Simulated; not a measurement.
# SiC/Be2C/TaN: a contact from a semiconductor to a metal, part 3 of 6

Is SiC/Be2C/TaN a contact for electrons or for holes? The semiconductor is SiC zinc blende(111), undoped, with its far face capped by hydrogen, and the metal is TaN rock salt(111), with Be2C fluorite(111) between them (whole trilayers). After relaxation the nearest pair at the metal is Ta–Be at 2.67 Å, at a slant. The common net has a side of 3.097 Å, which strains the semiconductor by +0.0 %, the layer between by +1.1 % and the metal by -0.9 %, against typed lattice constants near PBE's. The first steps treat the bulk crystals alone.

PBE DFT, plane waves, PAW files (the session's first sound run).

So far. Step 2 (Layer spacing of the electrode, electrode SiC zinc …): Little changed from the start: no atom moved by 0.005 Å and no cell edge by 0.1 %.

## (4) Relaxing the interfaces

System of this step: SiC/Be2C/TaN. The cell holds 21 atoms: 6 C, 3 Si, 6 Be, 3 Ta, 2 N and 1 H. Its edges and angles: a = 3.097 Å, b = 3.097 Å, c = 36.201 Å, α = 90.0°, β = 90.0°, γ = 120.0°. Vacuum lies along c.

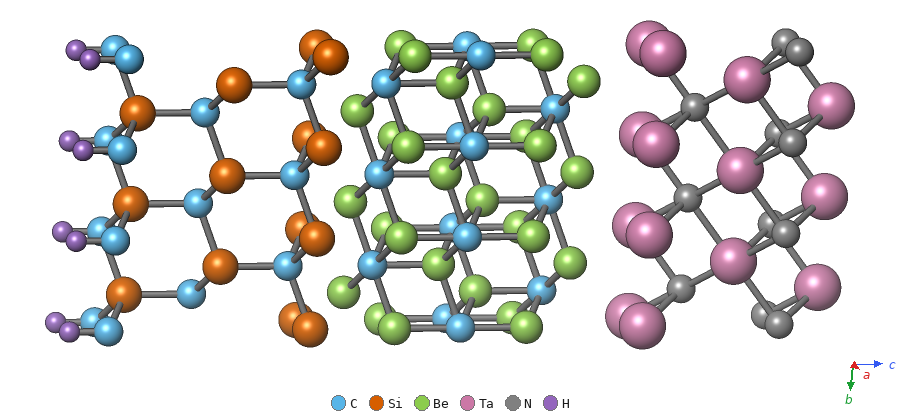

The cell of this step (carbon blue, silicon orange, beryllium green, tantalum pink, nitrogen grey, hydrogen purple). Bonds to atoms that aren't drawn are left out. 1×3×1 cells are drawn. Some periodic images of atoms are drawn too.

The bonds at the contact set its dipole, and with it the barrier heights, so the interface is relaxed first in a short slab. The dipole correction removes the field between the unlike outer faces.

input.yaml reads:

```yaml
crystal:
  lattice:
    - [3.097, 0.0, 0.0]
    - [-1.5485, 2.6820806755, 0.0]
    - [0.0, 0.0, 36.201070414]
  atoms:
    - { symbol: C, position: [0.0, 0.0, 0.2209879406] }
    - { symbol: Si, position: [0.33333333, 0.66666667, 0.2384519765] }
    - { symbol: C, position: [0.33333333, 0.66666667, 0.2908440841] }
    - { symbol: Si, position: [0.66666667, 0.33333333, 0.3083081199] }
    - { symbol: C, position: [0.66666667, 0.33333333, 0.3607002275] }
    - { symbol: Si, position: [0.0, 0.0, 0.3781642633] }
    - { symbol: Be, position: [0.33333333, 0.66666667, 0.4096267261] }
    - { symbol: C, position: [0.66666667, 0.33333333, 0.4267518578] }
    - { symbol: Be, position: [0.0, 0.0, 0.4438769895] }
    - { symbol: Be, position: [0.66666667, 0.33333333, 0.4781272529] }
    - { symbol: C, position: [0.0, 0.0, 0.4952523846] }
    - { symbol: Be, position: [0.33333333, 0.66666667, 0.5123775163] }
    - { symbol: Be, position: [0.0, 0.0, 0.5466277797] }
    - { symbol: C, position: [0.33333333, 0.66666667, 0.5637529114] }
    - { symbol: Be, position: [0.66666667, 0.33333333, 0.5808780431] }
    - { symbol: Ta, position: [0.0, 0.0, 0.6371307859] }
    - { symbol: "N", position: [0.33333333, 0.66666667, 0.6726011043] }
    - { symbol: Ta, position: [0.66666667, 0.33333333, 0.7080714226] }
    - { symbol: "N", position: [0.0, 0.0, 0.743541741] }
    - { symbol: Ta, position: [0.33333333, 0.66666667, 0.7790120594] }
    - { symbol: H, position: [0.0, 0.0, 0.1906020988] }
kpoints:
  mp_grid: { grid: [8, 8, 1] }
scf:
  occupations: { method: fermi_dirac, width: 0.1 }
  max_iter: 150
hamiltonian:
  xc: pbe
efield:
  axis: 3
  dipole_correction: true
relax:
  f_tol: 0.04
  max_steps: 60
output:
  forces: true
```

Launch:

```console
$ dft run input.yaml --threads 4 --pin off --max-ram 16384MiB --backend cpu --events-out ev --progress --plain --runs-dir out
```

Numbers of over 12 decimals in the logs are rounded to 6 here.

Log:

```text
[...]
Crystal: 21 atoms, lattice volume = 300.701 Å³
Basis set: ecut = 420 eV, 5833 PW (Γ), exchange–correlation on 48×48×486 points (8 copies of the dense FFT grid, shifted against one another)
Bands: 70, of which v1, the nominal top of the filled ones, is band 49 counted from 1 (48 counted from 0)
Symmetry: 6 space group operations
[...]
k-points: 10 of 64 (time reversal used)
[...]
SCF iter   1: F=—  HF=-34549.265527 eV  |F-HF|=—  |Δ(HF+E_count)|=         —  Δρ=7.71e-3  dr2=1.51e0  ethr=1.77e-3  p=-0.143 e·Å  D=-8.62e-2 V/Å  ΔV_dip=3.12 eV  dr2_dipole=3.44e-3  V_vac-E_F(+/−)=5.23/2.12 eV  ⟨swp⟩=10.7  Hψ=4365  notcnv=0  defer=25
efield: sawtooth ramp at fractional position 0.9348 (placed from the atoms, in the widest stretch of the axis that holds none; the zero of the levels goes with the place), width 0.1000; the density the first Hamiltonian is built on has a dipole p = -0.143 e·Å; the dipole correction subtracts the counter field D = -8.62e-2 V/Å, which shifts the + side's vacuum level by +3.12 eV against the − side's; the planar-averaged density in the ramp window peaks in size at 8.8e-5 e/Å³
[...]
SCF iter   2: F=—  HF=-34549.481627 eV  |F-HF|=—  |Δ(HF+E_count)|=   2.16e-1  Δρ=1.20e-2  dr2=6.95e0  ethr=1.54e-3  p=0.037 e·Å  D=2.25e-2 V/Å  ΔV_dip=-0.81 eV  dr2_dipole=5.86e0  V_vac-E_F(+/−)=4.90/5.71 eV  ⟨swp⟩=4.6  Hψ=1267  notcnv=0  defer=44  recentre
[...]
SCF iter  10: F=-34549.111744 eV  HF=-34549.111746 eV  |F-HF|=2.06e-6  |Δ(HF+E_count)|=   6.99e-8  Δρ=2.21e-5  dr2=2.31e-6  ethr=4.08e-8  p=-0.075 e·Å  D=-4.53e-2 V/Å  ΔV_dip=1.64 eV  dr2_dipole=8.56e-7  V_vac-E_F(+/−)=4.95/3.31 eV  ⟨swp⟩=5.0  Hψ=2306  notcnv=0
WARN: efield: at this solve's end the planar-averaged density reaches 2.58e-5 e/Å³ inside the ramp window [0.9072, 0.0624] (bound 1e-5 e/Å³); by the running means of the window's planes the mean density over a ramp is at most 2.49e-5 e/Å³, which is held to the bound (the quickstart, § The vacuum guard, A window that rings); the window's nearer edge stands 4.64 Å from this solve's nearest atom along the axis. Its work [...]
SCF 1 converged in 10 iterations: F = -34549.111744 eV  dr2 = 2.31e-6
[...]
relax step   1: F+E_penalty+E_count = -34549.11174383 eV  Δ(F+E_penalty+E_count) = +0.000e0 eV  max|allowed force component| = 4.399e0 eV/Å  Δτ_max = 0.0000 Å  (10 SCF iters, dr2 threshold 4.00e-5 eV, accepted)
[...]
SCF iter   1: F=—  HF=-34551.315802 eV  |F-HF|=—  |Δ(HF+E_count)|=         —  Δρ=1.60e-2  dr2=1.61e0  ethr=1.62e-3  p=-0.075 e·Å  D=-4.53e-2 V/Å  ΔV_dip=1.64 eV  dr2_dipole=5.65e-1  V_vac-E_F(+/−)=5.08/3.43 eV  ⟨swp⟩=1.0  Hψ=3274  notcnv=0  defer=39
efield: sawtooth ramp at fractional position 0.9348 (handed on by an earlier solve), width 0.1000; the density the first Hamiltonian is built on has a dipole p = -0.075 e·Å; the dipole correction subtracts the counter field D = -4.53e-2 V/Å, which shifts the + side's vacuum level by +1.64 eV against the − side's; the planar-averaged density in the ramp window peaks in size at 1.8e-5 e/Å³
[...]
SCF iter   2: F=—  HF=-34551.109828 eV  |F-HF|=—  |Δ(HF+E_count)|=   2.06e-1  Δρ=7.25e-3  dr2=6.04e-1  ethr=1.62e-3  p=-0.066 e·Å  D=-4.00e-2 V/Å  ΔV_dip=1.45 eV  dr2_dipole=1.60e-1  V_vac-E_F(+/−)=4.94/3.50 eV  ⟨swp⟩=3.2  Hψ=1172  notcnv=0  defer=39
[...]
SCF iter   7: F=-34551.034260 eV  HF=-34551.034303 eV  |F-HF|=4.23e-5  |Δ(HF+E_count)|=   1.26e-5  Δρ=7.36e-5  dr2=4.31e-5  ethr=1.02e-7  p=-0.081 e·Å  D=-4.87e-2 V/Å  ΔV_dip=1.76 eV  dr2_dipole=6.07e-6  V_vac-E_F(+/−)=4.94/3.18 eV  ⟨swp⟩=4.0  Hψ=2724  notcnv=0
[...]
SCF 2 converged in 7 iterations: F = -34551.034260 eV  dr2 = 4.31e-5
relax step   2: F+E_penalty+E_count = -34551.03426047 eV  Δ(F+E_penalty+E_count) = -1.923e0 eV  max|allowed force component| = 3.512e0 eV/Å  Δτ_max = 0.1989 Å  (7 SCF iters, dr2 threshold 1.00e-4 eV, accepted)
[...]
SCF iter   7: F=-34552.091860 eV  HF=-34552.091906 eV  |F-HF|=4.64e-5  |Δ(HF+E_count)|=   1.29e-7  Δρ=6.44e-5  dr2=4.34e-5  ethr=1.02e-7  p=-0.080 e·Å  D=-4.80e-2 V/Å  ΔV_dip=1.74 eV  dr2_dipole=7.84e-6  V_vac-E_F(+/−)=4.95/3.21 eV  ⟨swp⟩=4.0  Hψ=2636  notcnv=0
[...]
SCF 3 converged in 7 iterations: F = -34552.091860 eV  dr2 = 4.34e-5
relax step   3: F+E_penalty+E_count = -34552.09185956 eV  Δ(F+E_penalty+E_count) = -1.058e0 eV  max|allowed force component| = 1.556e0 eV/Å  Δτ_max = 0.1945 Å  (7 SCF iters, dr2 threshold 1.00e-4 eV, accepted)
[...]
relax step   4: F+E_penalty+E_count = -34552.50446253 eV  Δ(F+E_penalty+E_count) = -4.126e-1 eV  max|allowed force component| = 7.502e-1 eV/Å  Δτ_max = 0.1945 Å  (7 SCF iters, dr2 threshold 1.00e-4 eV, accepted)
[...]
relax step   5: F+E_penalty+E_count = -34552.66538612 eV  Δ(F+E_penalty+E_count) = -1.609e-1 eV  max|allowed force component| = 2.609e-1 eV/Å  Δτ_max = 0.2000 Å  (7 SCF iters, dr2 threshold 1.00e-4 eV, accepted)
[...]
relax step   6: F+E_penalty+E_count = -34552.69165693 eV  Δ(F+E_penalty+E_count) = -2.627e-2 eV  max|allowed force component| = 4.770e-1 eV/Å  Δτ_max = 0.1327 Å  (7 SCF iters, dr2 threshold 8.23e-6 eV, accepted)
[...]
relax step   7: F+E_penalty+E_count = -34552.70831722 eV  Δ(F+E_penalty+E_count) = -1.666e-2 eV  max|allowed force component| = 6.231e-2 eV/Å  Δτ_max = 0.0480 Å  (6 SCF iters, dr2 threshold 2.75e-5 eV, accepted)
SCF iter   1: F=—  HF=-34552.708581 eV  |F-HF|=—  |Δ(HF+E_count)|=         —  Δρ=8.77e-4  dr2=1.02e-2  ethr=6.89e-5  p=-0.089 e·Å  D=-5.38e-2 V/Å  ΔV_dip=1.95 eV  dr2_dipole=5.74e-3  V_vac-E_F(+/−)=4.95/3.00 eV  ⟨swp⟩=2.4  Hψ=1362  notcnv=0  defer=57
[...]
SCF iter   7: F=-34552.708626 eV  HF=-34552.708626 eV  |F-HF|=3.66e-8  |Δ(HF+E_count)|=   1.25e-7  Δρ=3.05e-6  dr2=6.66e-8  ethr=1.02e-10  p=-0.090 e·Å  D=-5.41e-2 V/Å  ΔV_dip=1.96 eV  dr2_dipole=4.72e-9  V_vac-E_F(+/−)=4.95/2.99 eV  ⟨swp⟩=5.7  Hψ=2587  notcnv=0
[...]
SCF 8 converged in 7 iterations: F = -34552.708626 eV  dr2 = 6.66e-8
relax step   8: F+E_penalty+E_count = -34552.70862568 eV  Δ(F+E_penalty+E_count) = -3.085e-4 eV  max|allowed force component| = 9.815e-3 eV/Å  Δτ_max = 0.0107 Å  (7 SCF iters, accepted)
SCF converged after 7 iterations
Free energy (F): -34552.708626 eV
[...]
Internal energy: -34552.573672 eV  (E = F + TS)
E sigma→0 (E₀):  -34552.641149 eV
Entropy (-TS):   -0.134954 eV (-6.426 meV/atom)
Fermi energy:    6.952891 eV
Dipole field:    D = -0.054137 V/Å  (p = -0.089964 e·Å, saw-weighted, corrected)
Work function:   Φ+ = 4.9473 eV   Φ− = 2.9880 eV
Levels:          The Fermi level and band energies are counted from a zero that moves with the ramp; work functions are not
Vacuum region:   at the solve's end the planar-averaged density reaches 4.72e-5 e/Å³ inside the ramp window [0.9072, 0.0624] (bound 1e-5 e/Å³)
[...]
--- Forces (eV/Å), atoms counted from 1 ---
  atom   1  C     -0.00000000     0.00000000     0.00011549
  atom   2  Si     0.00000000    -0.00000000    -0.00101408
  atom   3  C     -0.00000000     0.00000000    -0.00085530
  atom   4  Si     0.00000000    -0.00000000    -0.00575790
  atom   5  C     -0.00000000     0.00000000     0.00610234
  atom   6  Si     0.00000000    -0.00000000    -0.00200352
  atom   7  Be    -0.00000000     0.00000000     0.00374704
  atom   8  C      0.00000000    -0.00000000    -0.00535960
  atom   9  Be     0.00000000    -0.00000000    -0.00151653
  atom  10  Be    -0.00000000     0.00000000     0.00255496
  atom  11  C      0.00000000    -0.00000000     0.00377640
  atom  12  Be     0.00000000    -0.00000000     0.00452636
  atom  13  Be    -0.00000000     0.00000000    -0.00491489
  atom  14  C      0.00000000    -0.00000000     0.00004269
  atom  15  Be     0.00000000    -0.00000000     0.00397705
  atom  16  Ta    -0.00000000     0.00000000    -0.00981952
  atom  17  N     -0.00000000     0.00000000    -0.00657466
  atom  18  Ta     0.00000000    -0.00000000     0.00847525
  atom  19  N     -0.00000000     0.00000000    -0.00033375
  atom  20  Ta     0.00000000    -0.00000000     0.00483510
  atom  21  H      0.00000000    -0.00000000    -0.00009681
  max |Σ_I F_I| component: 9.39e-5 eV/Å
--- Relaxed structure (8 steps of the walk, 8 accepted, 0 SCFs on fresh bases) ---
  F+E_penalty+E_count = -34552.70862568 eV   max|allowed force component| = 9.815e-3 eV/Å
  atoms:
    - { symbol: C, position: [-3.172065784274026e-17, 2.6098212810573857e-17, 0.201145] }
    - { symbol: Si, position: [0.333333, 0.666667, 0.217617] }
    - { symbol: C, position: [0.333333, 0.666667, 0.270027] }
    - { symbol: Si, position: [0.666667, 0.333333, 0.287458] }
    - { symbol: C, position: [0.666667, 0.333333, 0.340044] }
    - { symbol: Si, position: [-3.172065784274026e-17, 2.6098212810573854e-17, 0.356995] }
    - { symbol: Be, position: [0.333333, 0.666667, 0.421317] }
    - { symbol: C, position: [0.666667, 0.333333, 0.437872] }
    - { symbol: Be, position: [-3.172065784274027e-17, 2.6098212810573848e-17, 0.452857] }
    - { symbol: Be, position: [0.666667, 0.333333, 0.489299] }
    - { symbol: C, position: [-3.1720657842740273e-17, 2.6098212810573835e-17, 0.507249] }
    - { symbol: Be, position: [0.333333, 0.666667, 0.522794] }
    - { symbol: Be, position: [-3.172065784274026e-17, 2.6098212810573826e-17, 0.559154] }
    - { symbol: C, position: [0.333333, 0.666667, 0.576197] }
    - { symbol: Be, position: [0.666667, 0.333333, 0.592225] }
    - { symbol: Ta, position: [-3.172065784274046e-17, 2.609821281057339e-17, 0.646884] }
    - { symbol: N, position: [0.333333, 0.666667, 0.681497] }
    - { symbol: Ta, position: [0.666667, 0.333333, 0.716340] }
    - { symbol: N, position: [-3.172065784274031e-17, 2.6098212810573614e-17, 0.752005] }
    - { symbol: Ta, position: [0.333333, 0.666667, 0.786116] }
    - { symbol: H, position: [-3.172065784274026e-17, 2.6098212810573854e-17, 0.170598] }
```

Wall time 38 s (4 threads of Arm Neoverse V2, shared host); peak memory 0.86 GiB.

Relaxation path:

| step | energy less that of the first step (eV) | largest force component (eV/Å) |
| --- | --- | --- |
| 1 | 0.0000 | 4.3986 |
| 2 | -1.9225 | 3.5115 |
| 3 | -2.9801 | 1.5556 |
| 4 | -3.3927 | 0.7502 |
| 5 | -3.5536 | 0.2609 |
| 6 | -3.5799 | 0.4770 |
| 7 | -3.5966 | 0.0623 |
| 8 | -3.5969 | 0.0098 |

The run keeps the 6 symmetry operations that it works with, so distortions that break them were not tested.

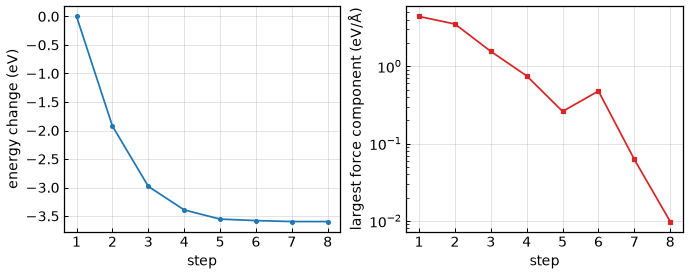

Energy and largest force along the relaxation.

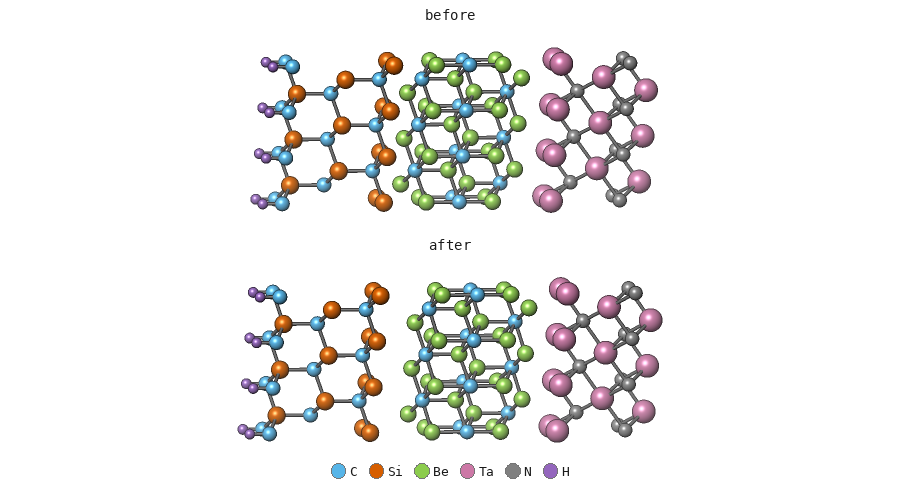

The structure before and after the relaxation, drawn at the same scale. Bonds to atoms that aren't drawn are left out.

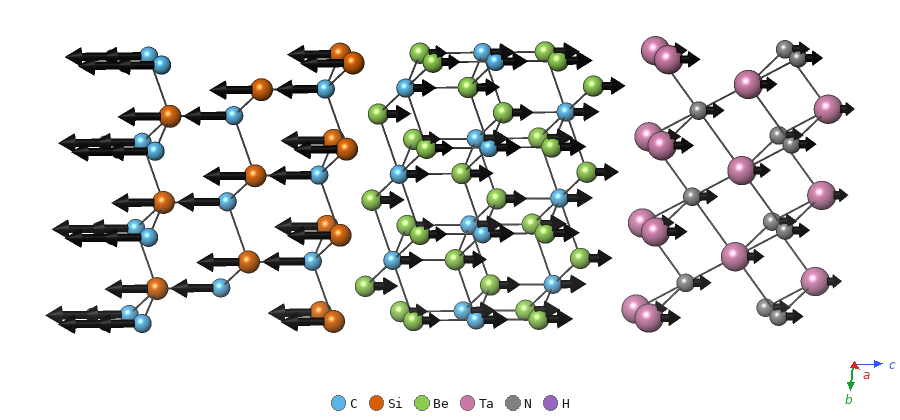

Displacements in the relaxation, exaggerated; the longest in the cell stands for 0.77 Å. Bonds to atoms that aren't drawn are left out. 1×3×1 cells are drawn. Some periodic images of atoms are drawn too.

The atoms that moved most (Å):

| atom | dx | dy | dz | length |
| --- | --- | --- | --- | --- |
| Si6 | 0.000 | 0.000 | -0.766 | 0.766 |
| Si4 | 0.000 | 0.000 | -0.755 | 0.755 |
| Si2 | 0.000 | 0.000 | -0.754 | 0.754 |
| C3 | 0.000 | 0.000 | -0.754 | 0.754 |
| C5 | 0.000 | 0.000 | -0.748 | 0.748 |
| H21 | 0.000 | 0.000 | -0.724 | 0.724 |
| C1 | 0.000 | 0.000 | -0.718 | 0.718 |
| Be13 | 0.000 | 0.000 | 0.453 | 0.453 |

This step gave:

- free energy: -34552.7086 eV
- Fermi energy: 6.953 eV

The largest force component on a free atom ends at 0.0098 eV/Å. At one or more of this run's solves the program warned of density in the dipole ramp over its bound, where dipole, forces and levels can be off.

[end of part 3 of 6]

[Logs are printed without paths, hosts, clocks, repeated set-up lines and the standing remarks that a program may print on its own settings, such as how far it seeks lower states.]

[Hosts, paths, dates, database ids (printed as entryN), source tags and the programs' standing remarks are cut or masked in the printed files.]
